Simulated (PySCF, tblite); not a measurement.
# C₆H₁₅BO₂: geometry, infrared bands and NMR shifts

Aim: predict the infrared bands and NMR shifts of C₆H₁₅BO₂ (`CCC(C)(C)CB(O)O`).

Computed with tblite 0.8.0 and PySCF 2.14.0, with density-fitted response routines of our own, on a single molecule in the gas phase. Atoms are numbered from 0 throughout.

## (1) The starting structure

24 atoms, charge 0, multiplicity 1; geometry from: force field or distance geometry start.

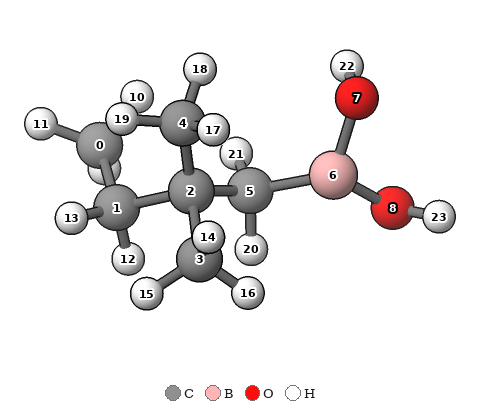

The starting geometry (carbon grey, boron pink, oxygen red, hydrogen white), atoms numbered.

## (2) Optimising the geometry with GFN2-xTB

The job: settings as JSON, then the geometry in Å.

```
{"job": {"kind": "relax", "xc": "GFN2-xTB", "basis": "xTB"}, "charge": 0, "multiplicity": 1}
C     -1.309200     2.013000    -0.341000
C     -1.494600     0.563600    -0.712100
C     -0.453000    -0.316500     0.018400
C     -0.783800    -1.728600    -0.473600
C     -0.699900    -0.291800     1.478500
C      0.859300     0.146400    -0.485900
B      2.128600    -0.584400     0.091700
O      2.570900    -0.346100     1.496000
O      3.309700    -0.573200    -0.808100
H     -0.966100     2.558300    -1.230100
H     -0.590300     2.180900     0.461500
H     -2.285300     2.438000     0.011400
H     -1.242700     0.472800    -1.781500
H     -2.499300     0.179200    -0.527000
H     -0.907400    -2.372600     0.412800
H     -1.739700    -1.718100    -1.053300
H      0.028900    -2.114000    -1.085700
H     -0.520400    -1.303400     1.947500
H     -0.141000     0.436600     2.065100
H     -1.789400    -0.117500     1.639900
H      0.868100    -0.079100    -1.585100
H      0.996600     1.249500    -0.420100
H      2.748400     0.649400     1.509400
H      3.899700    -1.322400    -0.621200
```

Run with:

```bash
OMP_NUM_THREADS=1 python probes_run.py task.json out
```

The driver reads the jobs from task.json and runs them one after another.

The program printed:

```text
step      E/eV     max force
  0    -812.78241    4.812
  1    -813.48968    3.020
  2    -813.80904    1.580
  3    -813.93219    1.192
  4    -814.09622    1.140
  5    -814.15051    1.148
  6    -814.31039    1.036
  7    -814.38707    0.916
  8    -814.43918    0.774
  9    -814.50646    0.725
 10    -814.56128    1.321
 11    -814.62448    1.008
 12    -814.66794    1.218
 13    -814.68559    1.149
 14    -814.72593    0.450
 15    -814.74525    0.409
 16    -814.78228    0.726
 17    -814.79864    0.534
 18    -814.81256    0.241
 19    -814.82159    0.332
 20    -814.83131    0.375
 21    -814.84076    0.342
 22    -814.85099    0.386
 23    -814.86123    0.232
 24    -814.87140    0.296
 25    -814.88260    0.294
 26    -814.89182    0.272
 27    -814.90096    0.348
 28    -814.91044    0.334
 29    -814.92376    0.403
 30    -814.93913    0.416
 31    -814.95523    0.372
 32    -814.96944    0.407
 33    -814.98141    0.347
 34    -814.99280    0.274
 35    -815.00411    0.313
 36    -815.01269    0.171
 37    -815.01806    0.164
 38    -815.02171    0.153
 39    -815.02521    0.198
 40    -815.02989    0.181
 41    -815.03335    0.132
 42    -815.03673    0.089
 43    -815.03908    0.098
 44    -815.04141    0.120
 45    -815.04381    0.159
 46    -815.04615    0.157
 47    -815.04833    0.115
 48    -815.05062    0.110
 49    -815.05330    0.141
 50    -815.05649    0.140
 51    -815.05999    0.133
 52    -815.06373    0.119
 53    -815.06797    0.151
 54    -815.07262    0.147
 55    -815.07690    0.146
 56    -815.08005    0.131
 57    -815.08205    0.156
 58    -815.08479    0.117
 59    -815.08749    0.114
 60    -815.09001    0.126
 61    -815.09309    0.134
 62    -815.09592    0.142
 63    -815.09912    0.139
 64    -815.10165    0.107
 65    -815.10407    0.129
 66    -815.10668    0.136
 67    -815.10941    0.120
 68    -815.11132    0.119
 69    -815.11321    0.156
 70    -815.11454    0.074
 71    -815.11615    0.072
 72    -815.11725    0.094
 73    -815.11838    0.114
 74    -815.11945    0.105
 75    -815.12087    0.082
 76    -815.12261    0.086
 77    -815.12464    0.104
 78    -815.12691    0.127
 79    -815.12963    0.130
 80    -815.13291    0.138
 81    -815.13669    0.155
 82    -815.14109    0.133
 83    -815.14399    0.243
 84    -815.15090    0.190
 85    -815.15815    0.154
 86    -815.16368    0.273
 87    -815.16826    0.203
 88    -815.17273    0.162
 89    -815.17763    0.207
 90    -815.18136    0.152
 91    -815.18506    0.103
 92    -815.18810    0.102
 93    -815.19078    0.095
 94    -815.19395    0.101
 95    -815.19646    0.099
 96    -815.19828    0.109
 97    -815.19990    0.096
 98    -815.20140    0.081
 99    -815.20283    0.061
100    -815.20361    0.059
101    -815.20438    0.065
102    -815.20502    0.050
103    -815.20561    0.056
104    -815.20627    0.053
105    -815.20704    0.054
106    -815.20783    0.060
107    -815.20852    0.054
108    -815.20911    0.048
109    -815.20967    0.055
110    -815.21017    0.046
111    -815.21060    0.051
112    -815.21103    0.049
113    -815.21155    0.044
114    -815.21223    0.056
115    -815.21295    0.058
116    -815.21359    0.053
117    -815.21419    0.054
118    -815.21498    0.057
119    -815.21603    0.079
120    -815.21712    0.072
121    -815.21794    0.057
122    -815.21849    0.055
123    -815.21892    0.047
124    -815.21933    0.055
125    -815.21977    0.056
126    -815.22022    0.058
127    -815.22063    0.045
128    -815.22101    0.045
129    -815.22140    0.046
130    -815.22175    0.037
131    -815.22203    0.028
132    -815.22220    0.027
133    -815.22233    0.025
134    -815.22245    0.021
135    -815.22256    0.017
136    -815.22266    0.023
137    -815.22274    0.023
138    -815.22281    0.022
139    -815.22290    0.022
140    -815.22299    0.019
141    -815.22310    0.021
142    -815.22322    0.023
143    -815.22335    0.022
144    -815.22346    0.022
145    -815.22356    0.018
146    -815.22364    0.019
147    -815.22370    0.014
148    -815.22374    0.011
149    -815.22377    0.011
150    -815.22379    0.011
151    -815.22383    0.014
152    -815.22386    0.015
153    -815.22390    0.014
154    -815.22393    0.013
155    -815.22397    0.015
156    -815.22403    0.017
157    -815.22410    0.017
158    -815.22416    0.013
159    -815.22420    0.010
160    -815.22423    0.010
161    -815.22426    0.012
162    -815.22429    0.011
163    -815.22431    0.010
```

The steps of the relaxation: (not every step is listed)

```tsv
step	energy from step 0 (eV)	largest force (eV/Å)
0	0.0000	4.8116
1	-0.7073	3.0201
2	-1.0266	1.5798
3	-1.1498	1.1921
4	-1.3138	1.1400
5	-1.3681	1.1484
6	-1.5280	1.0360
7	-1.6047	0.9161
8	-1.6568	0.7741
23	-2.0788	0.2321
38	-2.2393	0.1526
53	-2.2856	0.1510
68	-2.3289	0.1190
83	-2.3616	0.2427
98	-2.4190	0.0807
113	-2.4291	0.0443
128	-2.4386	0.0445
143	-2.4409	0.0215
158	-2.4417	0.0132
159	-2.4418	0.0102
160	-2.4418	0.0103
161	-2.4418	0.0121
162	-2.4419	0.0106
163	-2.4419	0.0100
```

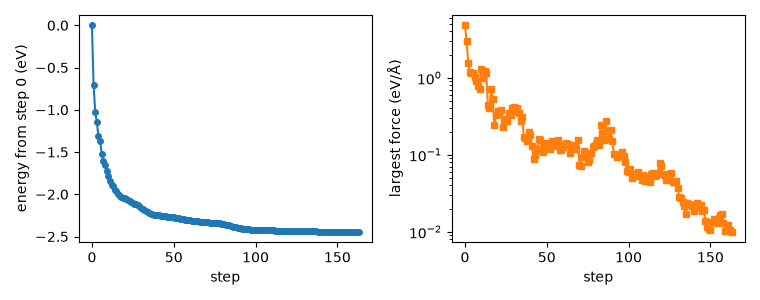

Energy and largest force along the relaxation.

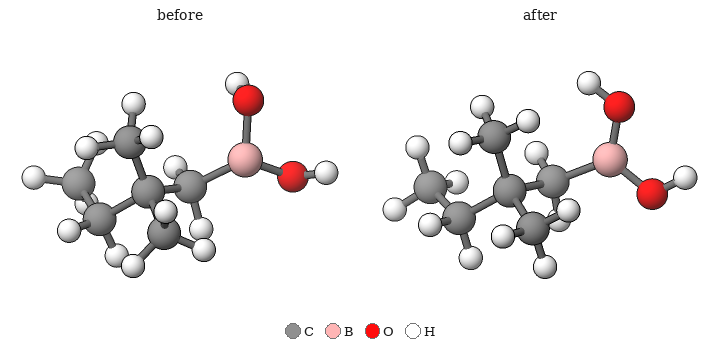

The geometry before (left) and after (right).

Close pairs (by a distance rule), those that changed most:

```tsv
bond	before (Å)	after (Å)	change (Å)
B6–O8	1.485	1.349	-0.136
B6–O7	1.491	1.364	-0.127
C2–C5	1.480	1.543	+0.063
O7–H22	1.011	0.956	-0.056
C2–C4	1.481	1.532	+0.051
C4–H17	1.129	1.088	-0.042
C0–H11	1.121	1.088	-0.033
C5–H20	1.122	1.090	-0.032
```

The final coordinates are the input of the step that follows.

## (3) Harmonic vibrations with GFN2-xTB

The job: settings as JSON, then the geometry in Å.

```
{"job": {"kind": "ir", "xc": "GFN2-xTB", "basis": "xTB"}, "charge": 0, "multiplicity": 1}
C     -1.546412     2.091702    -0.422775
C     -1.535205     0.595051    -0.715797
C     -0.407841    -0.212300    -0.042339
C     -0.551750    -1.672170    -0.484786
C     -0.550485    -0.149162     1.481629
C      0.973784     0.314948    -0.483297
B      2.227443    -0.553550     0.014825
O      2.725912    -0.497307     1.283451
O      2.857968    -1.360458    -0.862765
H     -0.644373     2.571547    -0.793270
H     -1.632998     2.285371     0.643362
H     -2.398115     2.553362    -0.918309
H     -1.460134     0.453546    -1.796404
H     -2.491952     0.171847    -0.398017
H      0.213620    -2.287035    -0.017506
H     -1.529020    -2.063182    -0.207329
H     -0.436950    -1.756289    -1.562395
H      0.126605    -0.856041     1.955541
H     -0.332087     0.846713     1.860094
H     -1.565665    -0.410282     1.773889
H      0.985223     0.357884    -1.572881
H      1.084831     1.339903    -0.121608
H      2.268728     0.085605     1.886990
H      3.607139    -1.829938    -0.492748
```

The program printed:

```text
mode    cm-1     km/mol
  1      34.4      0.96
  2      61.0      0.96
  3      79.2      0.17
  4     138.1      0.06
  5     211.7      0.48
  6     220.1      0.26
  7     231.6      0.20
  8     264.2      0.64
  9     282.2      1.31
 10     314.8      1.28
 11     358.3      0.68
 12     388.3      8.71
 13     415.5      0.04
 14     434.9     13.52
 15     480.5      3.87
 16     561.7     21.89
 17     566.4     61.51
 18     643.2    287.92
 19     759.7     14.72
 20     793.8      4.95
 21     818.8      9.25
 22     853.3      6.08
 23     924.1      1.04
 24     955.4    141.46
 25     961.9     49.35
 26     963.9     84.68
 27     990.9      6.65
 28    1010.8      4.32
 29    1036.5      6.75
 30    1057.8      1.16
 31    1091.8      5.62
 32    1115.0      7.31
 33    1194.4     18.09
 34    1231.5     22.42
 35    1235.4    359.26
 36    1258.0     52.00
 37    1291.9    115.72
 38    1299.6    227.67
 39    1318.3     86.68
 40    1356.3      0.55
 41    1404.3      2.34
 42    1413.4      1.38
 43    1421.7      3.48
 44    1486.9      0.39
 45    1489.5      0.24
 46    1497.2      0.18
 47    1502.5      1.32
 48    1506.2      1.33
 49    1511.3      4.25
 50    1513.7      3.26
 51    1522.0      0.13
 52    2956.5     43.64
 53    2968.2     45.35
 54    2976.0     34.36
 55    3002.0     33.18
 56    3019.0     13.84
 57    3025.1     43.44
 58    3026.4     55.79
 59    3028.4     59.38
 60    3034.6     14.71
 61    3038.9     44.37
 62    3041.4     72.11
 63    3044.7     20.38
 64    3045.1     61.13
 65    3605.3     11.30
 66    3653.9     15.70
```

The strongest bands and the atoms that carry them (share of the mass-weighted mode):

```tsv
cm⁻¹	km/mol	atoms
643	287.9	H23 69 %, B6 13 %, O8 11 %
955	141.5	H22 62 %, H23 18 %, O7 13 %
964	84.7	H23 27 %, O8 13 %
1235	359.3	B6 55 %, O7 13 %
1292	115.7	B6 26 %, C2 18 %, H21 17 %
1300	227.7	B6 25 %, C2 17 %, H13 16 %, H12 10 %
1318	86.7	H20 23 %, C2 22 %, B6 15 %, H12 11 %
3041	72.1	H10 45 %, H9 22 %
```

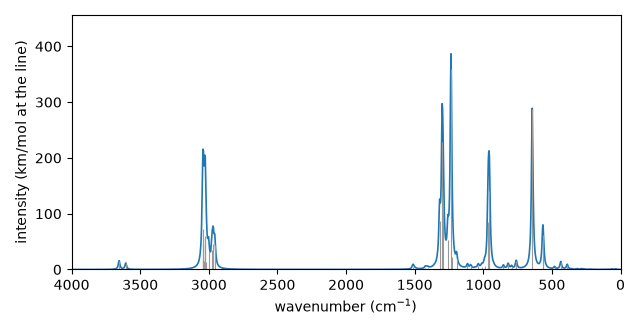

The infrared spectrum from these modes, unscaled. Lines are broadened to a width of 14 cm⁻¹ (Lorentzian).

## (4) Nuclear shieldings: PBE0/pcSseg-1

Same as in step 3 but for these lines:

```diff
@@ -1,2 +1,2 @@
-{"job": {"kind": "ir", "xc": "GFN2-xTB", "basis": "xTB"}, "charge": 0, "multiplicity": 1}
+{"job": {"kind": "nmr", "xc": "PBE0", "basis": "pcSseg-1"}, "charge": 0, "multiplicity": 1}
 C     -1.546412     2.091702    -0.422775
```

Level: GIAO PBE0/pcSseg-1 NMR shielding, non-relativistic, gas phase.

The program printed:

```text
coarse grid: 19080 points
cycle   1  E = -412.3095608283  dE =  9.418e-01  |g| = 9.417e-01  |ddm| = 4.078e+00
cycle   2  E = -412.2017829099  dE =  1.078e-01  |g| = 1.232e+00  |ddm| = 1.549e+00
cycle   3  E = -412.4849481456  dE = -2.832e-01  |g| = 9.168e-02  |ddm| = 9.085e-01
cycle   4  E = -412.4864578157  dE = -1.510e-03  |g| = 3.479e-02  |ddm| = 8.541e-02
cycle   5  E = -412.4867305142  dE = -2.727e-04  |g| = 5.953e-03  |ddm| = 3.141e-02
cycle   6  E = -412.4867371802  dE = -6.666e-06  |g| = 2.523e-03  |ddm| = 7.830e-03
final grid: 181456 points
cycle   7  E = -412.5616312272  dE = -1.004e-04  |g| = 1.345e-02  |ddm| = 5.104e-02
cycle   8  E = -412.5615991892  dE =  3.204e-05  |g| = 1.806e-02  |ddm| = 2.747e-02
cycle   9  E = -412.5616742732  dE = -7.508e-05  |g| = 1.277e-03  |ddm| = 1.586e-02
cycle  10  E = -412.5616745799  dE = -3.067e-07  |g| = 3.562e-04  |ddm| = 1.111e-03
cycle  11  E = -412.5616746047  dE = -2.481e-08  |g| = 8.978e-05  |ddm| = 3.225e-04
cycle  12  E = -412.5616746060  dE = -1.237e-09  |g| = 4.318e-05  |ddm| = 9.653e-05
cycle  13  E = -412.5616746063  dE = -3.415e-10  |g| = 5.937e-06  |ddm| = 2.930e-05
converged SCF energy = -412.5616746063

GIAO shielding tensors (ppm)
atom      isotropic    diamagn.    paramagn.     s11        s22        s33       span
  0 C      176.246     247.483     -71.237    168.859    173.380    186.499     17.641
  1 C      143.643     248.532    -104.890    127.013    133.495    170.420     43.407
  2 C      152.826     245.987     -93.161    147.048    154.111    157.318     10.269
  3 C      152.067     249.483     -97.416    132.634    139.928    183.639     51.005
  4 C      158.961     251.486     -92.526    140.017    150.614    186.251     46.234
  5 C      158.173     255.748     -97.574    145.745    154.402    174.373     28.628
  6 B       70.374     195.593    -125.220     49.986     67.977     93.158     43.172
  7 O      198.104     389.003    -190.899     83.075    252.282    258.954    175.879
  8 O      210.133     384.565    -174.433    107.562    254.852    267.984    160.422
  9 H       30.704      31.418      -0.715     25.508     30.602     36.001     10.492
 10 H       30.874      31.342      -0.468     25.723     30.495     36.404     10.682
 11 H       30.716      28.278       2.438     25.733     27.644     38.772     13.039
 12 H       30.469      33.284      -2.814     25.719     30.343     35.346      9.627
 13 H       30.503      33.359      -2.856     25.677     30.198     35.635      9.958
 14 H       30.721      32.817      -2.096     26.437     29.848     35.877      9.440
 15 H       30.783      32.481      -1.697     27.038     28.289     37.022      9.984
 16 H       30.608      32.573      -1.965     27.415     27.905     36.503      9.088
 17 H       30.734      34.293      -3.559     26.641     30.057     35.504      8.864
 18 H       30.695      34.392      -3.696     26.999     29.137     35.949      8.950
 19 H       31.007      33.236      -2.229     27.187     28.153     37.680     10.493
 20 H       31.127      34.809      -3.682     26.761     30.173     36.447      9.686
 21 H       31.001      35.520      -4.519     26.417     31.466     35.119      8.702
 22 H       27.838      34.455      -6.617     21.332     27.180     35.002     13.671
 23 H       27.598      28.949      -1.351     21.856     22.655     38.284     16.428
```

Run time: 1.8 min. Hardware: 1 thread of Arm Neoverse N1, shared host; peak memory 1 GiB.

The references, computed at this level on geometries of the same kind, shield at (ppm): 1H TMS 31.72, 13C TMS 186.9, 17O H2O 336.1, 11B BF3·OEt2 100.1. Their shielding less the atom's gives the shift. The references are single molecules in the gas phase, so shifts against H2O, NH3, PH3, H3PO4 or CFCl3 are not on the usual liquid scales and can be off by tens of ppm. Atoms listed in one row are averaged.

```tsv
atoms	environment	σ (ppm)	δ (ppm)	δ scaled to CDCl3
C1	sp3 CH2	143.6	43.3	40.3
C2	quaternary sp3 carbon	152.8	34.1	31.4
C3, C4	methyl carbon	155.5	31.4	28.7
C5	sp3 CH2 bonded to B	158.2	28.8	26.1
C0	methyl carbon	176.2	10.7	8.5
H22, H23	hydrogen on an oxygen bonded to B	27.72	4.00	–
H12, H13	hydrogen on an sp3 CH2	30.49	1.23	1.27
H14, H15, H16, H17, H18, H19	hydrogen on a methyl carbon	30.76	0.96	1.01
H9, H10, H11	hydrogen on a methyl carbon	30.76	0.95	1.00
H20, H21	hydrogen on an sp3 CH2 bonded to B	31.06	0.65	0.72
B6	boron bonded to C, 2 O	70.4	29.7	–
O7, O8	oxygen bonded to B, H	204.1	132.0	–
```

The scaled column applies a straight-line fit of computed shieldings to shifts measured in CDCl3 (root-mean-square error 0.16 ppm for H, 1.9 ppm for C).

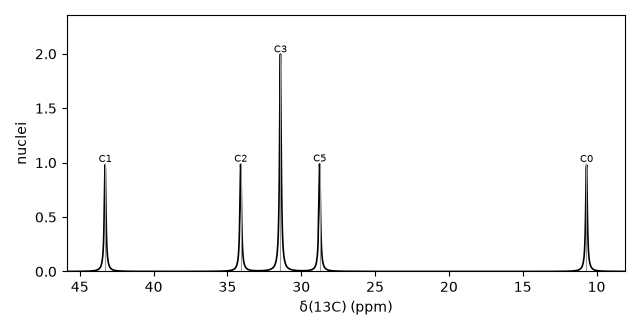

13C lines at the computed shifts, without couplings. Lines are broadened to a width of 0.13 ppm (Lorentzian).

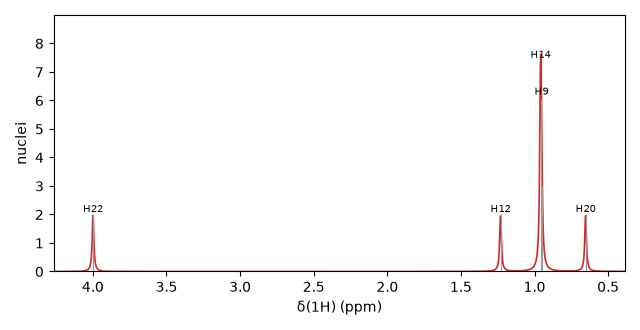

1H lines at the computed shifts, without couplings. Lines are broadened to a width of 0.01 ppm (Lorentzian).

The run also stored atomic charges by several schemes (e):

```tsv
atoms	Mulliken	IAO	Hirshfeld	ESP fit
C0	-0.25	-0.42	-0.12	-0.33
C1	-0.16	-0.25	-0.07	0.06
C2	-0.64	0.07	0.03	0.63
C3, C4	-0.15	-0.42	-0.12	-0.60
C5	-0.32	-0.43	-0.15	-0.49
B6	0.56	0.50	0.25	0.72
O7, O8	-0.41	-0.55	-0.26	-0.73
```

IAO charges:

C0 -0.42; C1 -0.25; C2 0.07; C3 -0.41; C4 -0.42; C5 -0.43; B6 0.50; O7 -0.56; O8 -0.54; H9 0.14; H10 0.13; H11 0.14; H12 0.13; H13 0.12; H14 0.13; H15 0.13; H16 0.14; H17 0.13; H18 0.13; H19 0.14; H20 0.15; H21 0.13; H22 0.37; H23 0.36

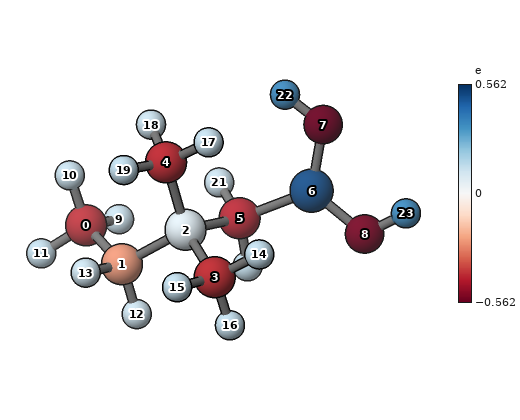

IAO charges, as colours on the atoms.

Mayer bond orders: C0–C1 1.06, C1–C2 1.01, C2–C3 1.03, C2–C4 0.99, C2–C5 1.00, C5–B6 0.94, B6–O7 1.21, B6–O8 1.25.

Orbitals, density, ELF and potential are computed afterwards from the orbital file.

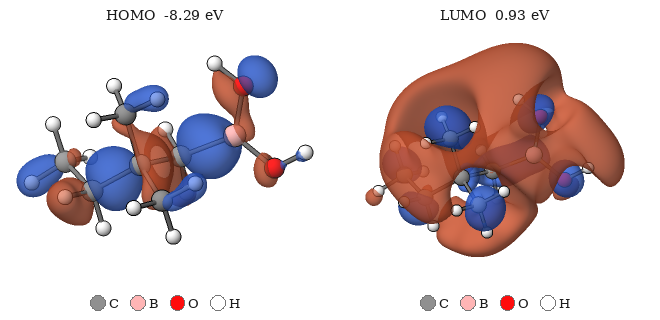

Frontier orbitals at PBE0/pcSseg-1; each surface holds 70 % of the orbital's density, blue and red mark the sign.

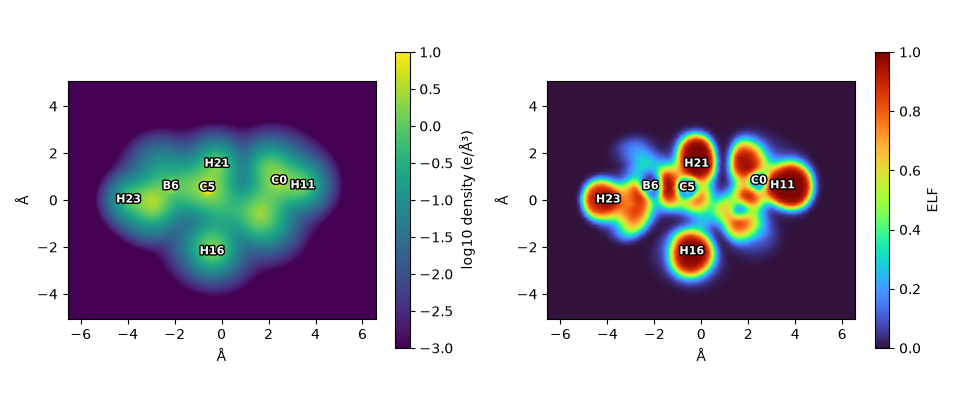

Density (left) and ELF (right) in a plane through or near 7 of the atoms.

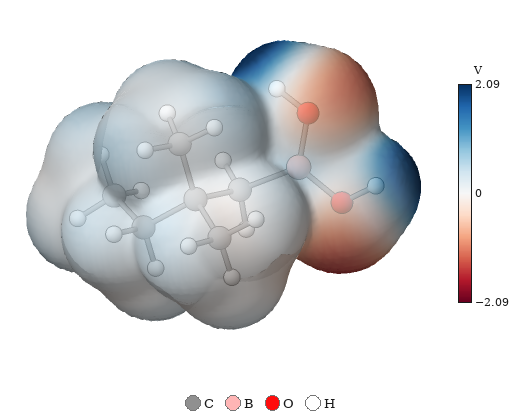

Electrostatic potential on the surface of density 0.002 e/bohr³; red is low, blue high. It runs from -1.41 V near O8 to 2.09 V near H22.

## (5) Results

| quantity | value |
| --- | --- |
| strongest single infrared mode (GFN2-xTB) | 1235 cm⁻¹, 359 km/mol |
| zero-point energy (GFN2-xTB) | 131.4 kcal/mol |
| 13C shifts against TMS (PBE0/pcSseg-1, means over atoms taken as alike) | 43.3, 34.1, 31.4, 28.8, 10.7 ppm |
| 1H shifts against TMS (PBE0/pcSseg-1, means over atoms taken as alike) | 4.00, 1.23, 0.96, 0.95, 0.65 ppm |
| 11B shifts against BF3·OEt2 (PBE0/pcSseg-1) | 29.7 ppm |
| 17O shifts against H2O (PBE0/pcSseg-1, means over atoms taken as alike) | 132.0 ppm |
| surface potential, least and greatest | -1.41 V and 2.09 V |

**Reading.** The optimisation took 163 steps and gained 2.442 eV; among the close pairs (by a distance rule), B6–O8 changed most, from 1.485 to 1.349 Å. All 66 modes are real, so the xTB geometry is a minimum. GFN2-xTB is a fitted tight-binding method: band positions and strengths are rough. Its intensities can rank the bands wrongly. At PBE0/pcSseg-1: Shielding is most anisotropic at O7, O8 (span 168 ppm, paramagnetic term -183 ppm).
